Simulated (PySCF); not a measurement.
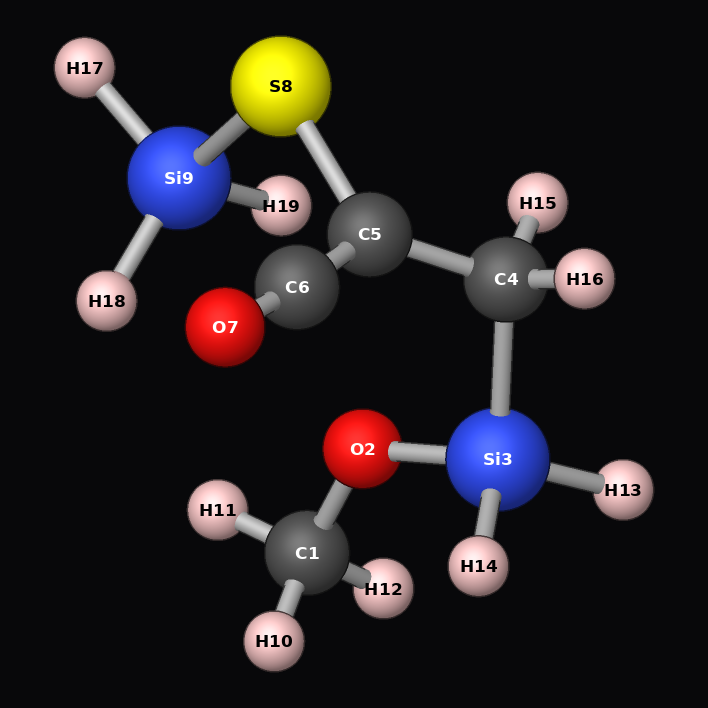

The geometry was computed by an optimisation with GFN2-xTB. No frequency run is at hand to confirm it as a minimum. Properties computed with GIAO PBE0/pcSseg-1 NMR shielding, non-relativistic, gas phase (PySCF 2.14.0). Principal shieldings σ11 ≤ σ22 ≤ σ33, span Ω = σ33 − σ11, skew κ = 3(σiso − σ22)/Ω.

Give the shielding tensors of the S atoms.

```tsv
atom	σ11	σ22	σ33	σiso	Ω	κ
S8	396.1	564.6	853.4	604.7	457.3	0.26
```

Shieldings and span in ppm.

The geometry is semi-empirical. Around Si such bond lengths and angles can be off by a tenth of an ångström or more and by several degrees, and values that hang on the shape move with them.

Run time: the PBE0/pcSseg-1 NMR shielding run behind this (19 atoms in its input) took 1.7 min on one thread of Arm Neoverse N1, with a peak memory of 1.1 GiB. The host was shared with other jobs.
